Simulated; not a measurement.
# The F-CC-F chair monolayer between two gates

Aim: charge, voltage and capacitance of the F-CC-F chair monolayer in a field-effect set-up.

Method: plane-wave DFT, PBE-D3(BJ), built-in PAW, in the first sound run; inputs show where later runs differ.

### Step 1. Set-up

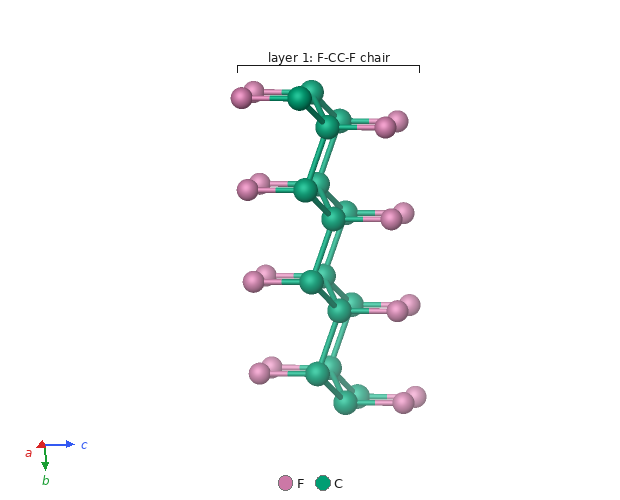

Start, viewed from the side, with the c axis across the page; fluorine pink, carbon teal. 2×4×1 cells are drawn.

The cell holds 4 atoms: 2 F and 2 C. Its edges and angles: a = 2.508 Å, b = 2.508 Å, c = 37.367 Å, α = 90.0°, β = 90.0°, γ = 120.0°. Vacuum lies along c.

### Step 2. Relaxation

The starting cell is a guess, so the in-plane lattice and the atoms are relaxed first, with the slab cut off from its images along the normal.

input.yaml

```yaml
crystal:
  lattice:
    - [2.508, 0.0, 0.0]
    - [-1.254, 2.1719917127, 0.0]
    - [0.0, 0.0, 37.3666666664]
  atoms:
    - { symbol: F, position: [0.6666666667, 0.3333333333, 0.4576271186] }
    - { symbol: C, position: [0.6666666667, 0.3333333333, 0.493220339] }
    - { symbol: C, position: [0.3333333333, 0.6666666667, 0.506779661] }
    - { symbol: F, position: [0.3333333333, 0.6666666667, 0.5423728814] }
  periodic: [true, true, false]
kpoints:
  mp_grid: { grid: [18, 18, 1] }
hamiltonian:
  xc: pbe
  dispersion: d3bj
scf:
  occupations: { method: fermi_dirac, width: 0.05 }
  convergence: { dr2_threshold: 1.0e-09 }
relax:
  f_tol: 0.004
  max_steps: 90
  cell: {}
output:
  write_potential: true
  write_density: true
  volumetric_format: npy
```

Launch:

```
$ dft run input.yaml --threads 4 --pin off --max-ram 8192MiB --backend cpu --events-out ev --progress --plain --runs-dir out
```

Numbers of over 12 decimals in the logs are rounded to 6 here.

The log of the run:

```text
Warning: relax.cell: scf.convergence.dr2_threshold = 1e-9 eV is looser than the 2.30732254333e-10 eV advised for a relaxation that steers and ends on the stress (1e-10 eV for each atom of the cell: 4, times the square of relax.cell.stress_2d_tol = 0.05 N/m over 13.2 Å (the atoms' height at the walk's start and 5 Å past either face), 3.797e-2 GPa, over a crystal's default 0.05). What an SCF threshold leaves in a stress goes as its square root, and in the free energy as the threshold itself, and one threshold admits the most on a small cell: [figures from the program's tests cut] Set scf.convergence.dr2_threshold to 2.30732254333e-10 eV or tighter. [rest of the remark cut]
Engine: dft, aarch64-unknown-linux-gnu
Pseudopotentials: kind: paw
Pseudopotential: F, paw, valence charge 7, recommended cutoff 420 eV (normal), F.paw
Pseudopotential: C, paw, valence charge 4, recommended cutoff 420 eV (normal), C.paw
Functional definition: PBE
  parameter kappa = 0.804
  parameter beta = 0.066725
  exchange = pbe_x(kappa = kappa, mu = beta*pi^2/3)
  correlation = pbe_c(beta = beta)
Crystal: 4 atoms, lattice volume = 203.550 Å³
Basis set: ecut = 420 eV, 3983 PW (Γ), exchange–correlation on 36×36×500 points (8 copies of the dense FFT grid, shifted against one another)
Bands: 15, of which v1, the nominal top of the filled ones, is band 11 counted from 1 (10 counted from 0)
Symmetry: 12 space group operations
Space group: P-3m1 (ITA 164), of the structure as read, at distance tolerance 5.9e-5 Å
k-points: 37 of 324
Non-local potential: F, projectors of the file, l = 0: 2, l = 1: 2, l = 2: 1
Non-local potential: C, projectors of the file, l = 0: 2, l = 1: 2, l = 2: 1
PAW form: soft (Blöchl's): semilocal exchange-correlation on the pseudo side does not see the compensation charge
PAW one-centre angular grid: F, 110 points (default); XC on 64 Gauss nodes
PAW one-centre angular grid: C, 110 points (default); XC on 64 Gauss nodes
Initial density: superposition of atomic densities (neutral atoms: chi_scale 0, normalization atom), corrected by the library's trained network
Initial wavefunctions: pseudopotential atomic-orbital guess
Functional: x = pbe(κ = 0.804, μ = 0.219515), c = pbe(β = 0.066725)
SCF iter   1: F=—  HF=-2116.414217 eV  |F-HF|=—  |Δ(HF+E_count)|=         —  Δρ=3.70e-3  dr2=1.25e-2  ethr=1.77e-3  ⟨swp⟩=11.9  Hψ=5182  notcnv=0
preconditioner: auto → Resta (q_TF=auto, 1.883 Å⁻¹)  ε∞=1.4  [insulator: Δε(μ)=3.285 eV  Ē_g=19.249 eV  σ=0.050 eV  W_gap=1.00  n_scr=22 (ndim 8)  ℏωp=12.2 eV  f_vac=0.836  D(μ)=0.00/eV (n_scr^D=0)  ε∞_Penn≈1.4  vacuum switching on, ρ_ref=2.7e-2 e/Å³]
SCF iter   2: F=—  HF=-2116.412866 eV  |F-HF|=—  |Δ(HF+E_count)|=   1.35e-3  Δρ=1.84e-3  dr2=2.83e-3  ethr=5.68e-5  ⟨swp⟩=4.3  Hψ=1755  notcnv=0  defer=3
SCF iter   3: F=—  HF=-2116.413123 eV  |F-HF|=—  |Δ(HF+E_count)|=   2.57e-4  Δρ=7.13e-4  dr2=5.68e-4  ethr=1.29e-5  ⟨swp⟩=3.2  Hψ=1203  notcnv=0
SCF iter   4: F=—  HF=-2116.413631 eV  |F-HF|=—  |Δ(HF+E_count)|=   5.07e-4  Δρ=6.62e-5  dr2=4.38e-6  ethr=2.58e-6  ⟨swp⟩=5.2  Hψ=1537  notcnv=0
SCF iter   5: F=—  HF=-2116.413584 eV  |F-HF|=—  |Δ(HF+E_count)|=   4.67e-5  Δρ=1.87e-5  dr2=4.29e-7  ethr=1.99e-8  ⟨swp⟩=3.7  Hψ=1731  notcnv=0
SCF iter   6: F=—  HF=-2116.413520 eV  |F-HF|=—  |Δ(HF+E_count)|=   6.40e-5  Δρ=4.76e-6  dr2=2.12e-8  ethr=1.95e-9  ⟨swp⟩=2.7  Hψ=1103  notcnv=0
SCF iter   7: F=-2116.413520 eV  HF=-2116.413520 eV  |F-HF|=2.72e-10  |Δ(HF+E_count)|=   6.96e-8  Δρ=3.99e-7  dr2=1.54e-10  ethr=4.55e-12  ⟨swp⟩=10.3  Hψ=5210  notcnv=0
SCF 1 converged in 7 iterations: F = -2116.413520 eV  dr2 = 1.54e-10
  greatest PAW one-centre occupation: 0.935 electrons in one spin orbital (limit 2), on the F atom at site 3 (counted from 0), in its partial waves of l = 0
relax step   1: F+E_penalty+E_count = -2116.41352003 eV  Δ(F+E_penalty+E_count) = +0.000e0 eV  max|allowed force component| = 1.756e0 eV/Å  Δτ_max = 0.0000 Å  P = +11.178 N/m  Ω = 203.550 Å³  fix = [c, alpha, beta]  reactions: c +0.000 N/m  (7 SCF iters, accepted)
Crystal: 4 atoms, lattice volume = 211.927 Å³
Basis set: ecut = 420 eV, 4247 PW (Γ), exchange–correlation on 36×36×500 points (8 copies of the dense FFT grid, shifted against one another)
Initial density: handed on by an earlier stage of this run
Initial wavefunctions: those handed on with the density
iter 1 solved again at ethr=1.66e-4 eV; its pass at ethr=3.10e-3 eV (dr2=3.66e-2 eV) is discarded
SCF iter   1: F=—  HF=-2116.567640 eV  |F-HF|=—  |Δ(HF+E_count)|=         —  Δρ=5.06e-3  dr2=3.70e-2  ethr=1.66e-4  ⟨swp⟩=3.0  Hψ=4681  notcnv=0  defer=3
preconditioner: auto → Resta (q_TF=auto, 1.870 Å⁻¹)  ε∞=1.4  [insulator: Δε(μ)=3.182 eV  Ē_g=18.772 eV  σ=0.050 eV  W_gap=1.00  n_scr=22 (ndim 8)  ℏωp=12.0 eV  f_vac=0.839  D(μ)=0.00/eV (n_scr^D=0)  ε∞_Penn≈1.4  vacuum switching on, ρ_ref=2.6e-2 e/Å³]
SCF iter   2: F=—  HF=-2116.557208 eV  |F-HF|=—  |Δ(HF+E_count)|=   1.04e-2  Δρ=2.16e-3  dr2=3.75e-3  ethr=1.66e-4  ⟨swp⟩=4.2  Hψ=1250  notcnv=0  defer=3
SCF iter   3: F=—  HF=-2116.557196 eV  |F-HF|=—  |Δ(HF+E_count)|=   1.18e-5  Δρ=9.44e-4  dr2=8.38e-4  ethr=1.70e-5  ⟨swp⟩=2.9  Hψ=1347  notcnv=0
SCF iter   4: F=—  HF=-2116.557100 eV  |F-HF|=—  |Δ(HF+E_count)|=   9.62e-5  Δρ=2.90e-4  dr2=6.73e-5  ethr=3.81e-6  ⟨swp⟩=3.2  Hψ=1187  notcnv=0
SCF iter   5: F=—  HF=-2116.557151 eV  |F-HF|=—  |Δ(HF+E_count)|=   5.11e-5  Δρ=6.13e-5  dr2=2.24e-6  ethr=3.06e-7  ⟨swp⟩=3.1  Hψ=1246  notcnv=0
SCF iter   6: F=—  HF=-2116.557086 eV  |F-HF|=—  |Δ(HF+E_count)|=   6.47e-5  Δρ=7.18e-6  dr2=6.65e-8  ethr=1.02e-8  ⟨swp⟩=3.1  Hψ=1239  notcnv=0
SCF iter   7: F=-2116.557086 eV  HF=-2116.557086 eV  |F-HF|=4.05e-11  |Δ(HF+E_count)|=   4.46e-8  Δρ=7.22e-7  dr2=6.96e-10  ethr=4.55e-12  ⟨swp⟩=10.4  Hψ=5287  notcnv=0
SCF 2 converged in 7 iterations: F = -2116.557086 eV  dr2 = 6.96e-10
  greatest PAW one-centre occupation: 0.934 electrons in one spin orbital (limit 2), on the F atom at site 3 (counted from 0), in its partial waves of l = 0
relax step   2: F+E_penalty+E_count = -2116.55708612 eV  Δ(F+E_penalty+E_count) = -1.436e-1 eV  max|allowed force component| = 8.167e-1 eV/Å  Δτ_max = 0.0160 Å  P = +3.895 N/m  Ω = 211.927 Å³  energy of the carried Pulay correction = -1.066e-2 eV  fix = [c, alpha, beta]  reactions: c +0.000 N/m  (7 SCF iters, accepted)
Crystal: 4 atoms, lattice volume = 216.272 Å³
Basis set: ecut = 420 eV, 4343 PW (Γ), exchange–correlation on 36×36×500 points (8 copies of the dense FFT grid, shifted against one another)
iter 1 solved again at ethr=7.81e-5 eV; its pass at ethr=3.10e-3 eV (dr2=1.72e-2 eV) is discarded
[...]
relax step   4: F+E_penalty+E_count = -2116.58190598 eV  Δ(F+E_penalty+E_count) = +6.113e-4 eV  max|allowed force component| = 2.851e-2 eV/Å  Δτ_max = 0.0027 Å  P = -0.142 N/m  Ω = 217.129 Å³  energy of the carried Pulay correction = -1.706e-2 eV  fix = [c, alpha, beta]  reactions: c -0.000 N/m  (7 SCF iters, accepted)
[...]
relax step   5: F+E_penalty+E_count = -2116.58231316 eV  Δ(F+E_penalty+E_count) = -4.072e-4 eV  max|allowed force component| = 2.496e-2 eV/Å  Δτ_max = 0.0012 Å  P = +0.057 N/m  Ω = 216.839 Å³  energy of the carried Pulay correction = -1.671e-2 eV  fix = [c, alpha, beta]  reactions: c +0.000 N/m  (5 SCF iters, accepted)
[...]
relax step   6: F+E_penalty+E_count = -2116.58223427 eV  Δ(F+E_penalty+E_count) = +7.889e-5 eV  max|allowed force component| = 2.920e-4 eV/Å  Δτ_max = 0.0003 Å  P = +0.001 N/m  Ω = 216.915 Å³  energy of the carried Pulay correction = -1.680e-2 eV  fix = [c, alpha, beta]  reactions: c +0.000 N/m  (5 SCF iters, accepted)
[...]
relax step   7: F+E_penalty+E_count = -2116.60893893 eV  Δ(F+E_penalty+E_count) = -2.670e-2 eV  max|allowed force component| = 6.351e-3 eV/Å  Δτ_max = 0.0000 Å  P = +0.959 N/m  Ω = 216.915 Å³  fix = [c, alpha, beta]  reactions: c +0.000 N/m  stress off target by 9.59e-1 N/m on what of the cell is left free  SCF on the basis re-selected at this cell (its energy is not comparable with the rows above)  (6 SCF iters)
[...]
relax step   8: F+E_penalty+E_count = -2116.60846470 eV  Δ(F+E_penalty+E_count) = +4.742e-4 eV  max|allowed force component| = 9.077e-4 eV/Å  Δτ_max = 0.0001 Å  P = +0.108 N/m  Ω = 218.250 Å³  energy of the carried Pulay correction = -1.658e-3 eV  fix = [c, alpha, beta]  reactions: c +0.000 N/m  (6 SCF iters, accepted)
[...]
relax step   9: F+E_penalty+E_count = -2116.60824959 eV  Δ(F+E_penalty+E_count) = +2.151e-4 eV  max|allowed force component| = 9.256e-4 eV/Å  Δτ_max = 0.0001 Å  P = -0.004 N/m  Ω = 218.430 Å³  energy of the carried Pulay correction = -1.889e-3 eV  fix = [c, alpha, beta]  reactions: c -0.000 N/m  (5 SCF iters, accepted)
iter 1 solved again at ethr=1.97e-7 eV; its pass at ethr=3.10e-3 eV (dr2=4.34e-5 eV) is discarded
SCF iter   1: F=—  HF=-2116.609871 eV  |F-HF|=—  |Δ(HF+E_count)|=         —  Δρ=4.46e-5  dr2=5.44e-7  ethr=1.97e-7  ⟨swp⟩=5.4  Hψ=7344  notcnv=0
preconditioner: auto → Resta (q_TF=auto, 1.861 Å⁻¹)  ε∞=1.4  [insulator: Δε(μ)=3.204 eV  Ē_g=18.343 eV  σ=0.050 eV  W_gap=1.00  n_scr=22 (ndim 8)  ℏωp=11.8 eV  f_vac=0.838  D(μ)=0.00/eV (n_scr^D=0)  ε∞_Penn≈1.4  vacuum switching on, ρ_ref=2.4e-2 e/Å³]
SCF iter   2: F=—  HF=-2116.610077 eV  |F-HF|=—  |Δ(HF+E_count)|=   2.06e-4  Δρ=1.98e-5  dr2=1.40e-7  ethr=2.47e-9  ⟨swp⟩=3.1  Hψ=1273  notcnv=0
SCF iter   3: F=—  HF=-2116.610138 eV  |F-HF|=—  |Δ(HF+E_count)|=   6.11e-5  Δρ=8.35e-6  dr2=4.47e-8  ethr=6.35e-10  ⟨swp⟩=3.3  Hψ=1255  notcnv=0
SCF iter   4: F=—  HF=-2116.610153 eV  |F-HF|=—  |Δ(HF+E_count)|=   1.54e-5  Δρ=1.33e-6  dr2=1.09e-9  ethr=2.03e-10  ⟨swp⟩=3.2  Hψ=1211  notcnv=0
iter 5 met the thresholds in force, and the SCF goes on: an eigenvalue changes by 2.70 meV, over its tolerance of 1.00 meV (output.eigenvalues, Limitations)
SCF iter   5: F=-2116.610155 eV  HF=-2116.610155 eV  |F-HF|=3.88e-8  |Δ(HF+E_count)|=   1.41e-6  Δρ=1.53e-7  dr2=1.04e-11  ethr=4.55e-12  ⟨swp⟩=19.2  Hψ=5284  notcnv=0
SCF iter   6: F=-2116.610155 eV  HF=-2116.610155 eV  |F-HF|=4.09e-11  |Δ(HF+E_count)|=   3.89e-8  Δρ=2.60e-8  dr2=3.19e-13  ethr=1.00e-12  ⟨swp⟩=8.2  Hψ=3480  notcnv=0
SCF 10 converged in 6 iterations: F = -2116.610155 eV  dr2 = 3.19e-13
relax step  10: F+E_penalty+E_count = -2116.61015490 eV  Δ(F+E_penalty+E_count) = -1.905e-3 eV  max|allowed force component| = 1.370e-3 eV/Å  Δτ_max = 0.0000 Å  P = +0.023 N/m  Ω = 218.430 Å³  fix = [c, alpha, beta]  reactions: c +0.000 N/m  stress off target by 2.32e-2 N/m on what of the cell is left free  SCF on the basis re-selected at this cell (its energy is not comparable with the rows above)  (6 SCF iters)
basis re-selected at this cell: Δ(F+E_penalty+E_count) = -1.905e-3 eV, ΔP = +0.027 N/m vs the last step (what re-selecting the basis moved, of the pressure what is left beyond the Pulay correction that the steps carried, after the strain that the cell walked since its last selection, with what the two solves' SCF thresholds leave and, on support functions, any second-order correction that the steps lacked; it is no m [...]
WARN: The output density's exchange-correlation potential varies sharply where the density is thin. Do not read a vacuum level from v_tot or v_xc, or from such a field of the output density. On a cell that repeats whose density bears no net charge and no dipole along the vacuum's axis use v_es (v_loc + v_h of the components); under efield.dipole_correction with no amplitude use v_es + v_field, which holds any externa [...]
SCF converged after 6 iterations
an eigenvalue changed by more than its tolerance at an iteration that met the thresholds in force, so the SCF went on 1 time: the last check found none over its tolerance
Free energy (F): -2116.610155 eV
Harris-Foulkes:  -2116.610155 eV  (|F-HF|=4.09e-11)
Internal energy: -2116.610155 eV  (E = F + TS)
E sigma→0 (E₀):  -2116.610155 eV
Fermi energy:    -6.065522 eV
--- Per-component energies (eV) ---
  E_band       = -382.202068
  E_kinetic    = 591.489070
  E_local      = -59562.117269  (includes V_loc(G=0)·N_el)
  E_nonlocal   = 199.519363
  E_hartree    = 29427.539414
  E_xc         = -254.074562
  E_vxc        = -321.672809  (∫ρ·V_xc dr)
  E_paw        = -598.728885  (= ΣΔE_a)
  E_vpaw       = -144.503380  (= ΣTr[D̂ρ^β])
  E_aug_tail   = 0.004120  (compensation charges beyond the density's cutoff)
  E_ewald      = 28080.055075
  E_disp       = -0.296480  (pairwise vdW)
  E_smearing   = -0.000000  (= −TS)
  E_closure    = -0.000000  (closes the sum)
  Σ components = -2116.610155   (vs F -2116.610155, Δ=0.00e0)
--- Forces (eV/Å), atoms counted from 1 ---
  atom   1  F     -0.00000000    -0.00000000    -0.00046274
  atom   2  C      0.00000000     0.00000000    -0.00136971
  atom   3  C      0.00000000    -0.00000000     0.00136971
  atom   4  F      0.00000000     0.00000000     0.00046274
  max |Σ_I F_I| component: 4.63e-18 eV/Å
--- 2D stress c σ (N/m, compression-positive) ---
        0.023159      -0.000000      -0.000000
       -0.000000       0.023159       0.000000
       -0.000000       0.000000       0.000000
  P = ½ c Tr σ = 0.0232 N/m
--- Band table (eV; the first three rows and the last of 37) ---
  k-point 0: bands = [... 7 lower, -10.7984, -10.7984, -7.6941, -7.6941, -4.4907, -0.2932, -0.2912, -0.2912]
  k-point 1: bands = [... 7 lower, -10.8534, -10.8096, -7.9142, -7.7716, -4.3122, -0.2995, -0.1693, -0.0818]
  k-point 2: bands = [... 7 lower, -11.0119, -10.8442, -8.4536, -7.9705, -3.8979, -0.2454 (-0.2453°), 0.0873, 0.2486]
  k-point 36: bands = [... 7 lower, -12.7347, -11.3634, -11.3634, -10.6951, 1.2578, 1.2578, 3.2844, 4.8211]
  ° read free of the cell's end (the report's vacuum.weakly_bound_levels)
--- Relaxed structure (8 steps of the walk, 8 accepted, 2 SCFs on fresh bases) ---
  F+E_penalty+E_count = -2116.61015490 eV   max|allowed force component| = 1.370e-3 eV/Å   (the final SCF, on the basis selected at the relaxed cell)
  cell:  # Å, volume = 218.4303 Å³
    - [2.598059, 0.0, 0]
    - [-1.299029, 2.249985, 0]
    - [0, 0, 37.3666666664]
  atoms:
    - { symbol: F, position: [0.666667, 0.333333, 0.456711] }
    - { symbol: C, position: [0.666667, 0.333333, 0.493414] }
    - { symbol: C, position: [0.333333, 0.666667, 0.506586] }
    - { symbol: F, position: [0.333333, 0.666667, 0.543289] }
```

It took 19 s on 4 threads of Arm Neoverse V1, shared host; peak memory 0.54 GiB.

Relaxation path:

| step | energy less that of the first step (eV) | largest force component (eV/Å) | volume (Å³) |
| --- | --- | --- | --- |
| 1 | 0.0000 | 1.7563 | 203.55 |
| 2 | -0.1436 | 0.8167 | 211.93 |
| 3 | -0.1690 | 0.1275 | 216.27 |
| 4 | -0.1684 | 0.0285 | 217.13 |
| 5 | -0.1688 | 0.0250 | 216.84 |
| 6 | -0.1687 | 0.0003 | 216.91 |
| 7* | -0.1954 | 0.0064 | 216.91 |
| 8 | -0.1949 | 0.0009 | 218.25 |
| 9 | -0.1947 | 0.0009 | 218.43 |
| 10* | -0.1966 | 0.0014 | 218.43 |

Relaxation steps marked * repeat the geometry before them on a plane-wave basis chosen anew for their cell, so energy and pressure can jump there.

Forces are held to the 12 operations that the run works with; a distortion that breaks them can't arise in this run.

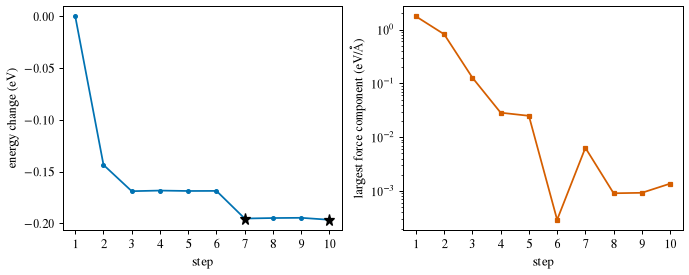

Energy and largest force along the relaxation. Stars mark steps on a basis chosen anew.

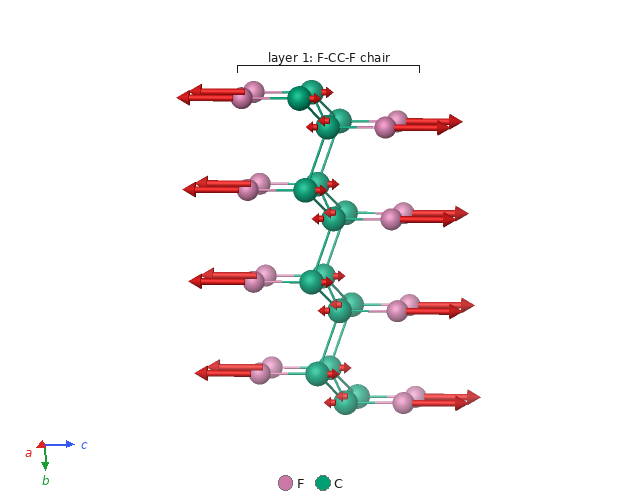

Displacements in the relaxation, exaggerated, measured against the changing cell; the longest in the cell stands for 0.03 Å. 2×4×1 cells are drawn.

```csv
cell as run,before,after,change
a (Å),2.508,2.598,+3.6 %
b (Å),2.508,2.598,+3.6 %
```

The atoms that moved most (Å, along periodic axes as changes of fractional coordinates times the final cell, across vacuum about the mean position):

| atom | dx | dy | dz | length |
| --- | --- | --- | --- | --- |
| F4 | 0.000 | 0.000 | 0.034 | 0.034 |
| F1 | 0.000 | 0.000 | -0.034 | 0.034 |
| C3 | 0.000 | 0.000 | -0.007 | 0.007 |
| C2 | 0.000 | 0.000 | 0.007 | 0.007 |

Final coordinates:

```cif
data_structure
_symmetry_space_group_name_H-M 'P 1'
_symmetry_Int_Tables_number 1
_cell_length_a 2.5981
_cell_length_b 2.5981
_cell_length_c 37.3667
_cell_angle_alpha 90.000
_cell_angle_beta 90.000
_cell_angle_gamma 120.000
_cell_volume 218.43
loop_
_atom_site_label
_atom_site_type_symbol
_atom_site_fract_x
_atom_site_fract_y
_atom_site_fract_z
_atom_site_occupancy
F1 F 0.66667 0.33333 0.45671 1
C2 C 0.66667 0.33333 0.49341 1
C3 C 0.33333 0.66667 0.50659 1
F4 F 0.33333 0.66667 0.54329 1
```

Numbers from this step:

| Quantity | Value |
| --- | --- |
| gap on the k-mesh | 3.203 eV |

The lattice constant a goes from 2.508 to 2.598 Å.

(Part 1 of 3 ends here.)

[Logs are printed without paths, hosts, clocks, repeated set-up lines and the standing remarks that a program may print on its own settings, such as how far it seeks lower states.]

[Hosts, paths, dates, database ids (printed as entryN), source tags and the programs' standing remarks are cut or masked in the printed files.]

[Maps of the electrostatic potential energy from the program leave out the sawtooth potential of an applied field or a dipole correction, so their vacuum need not be flat; planar profiles and work functions include it.]
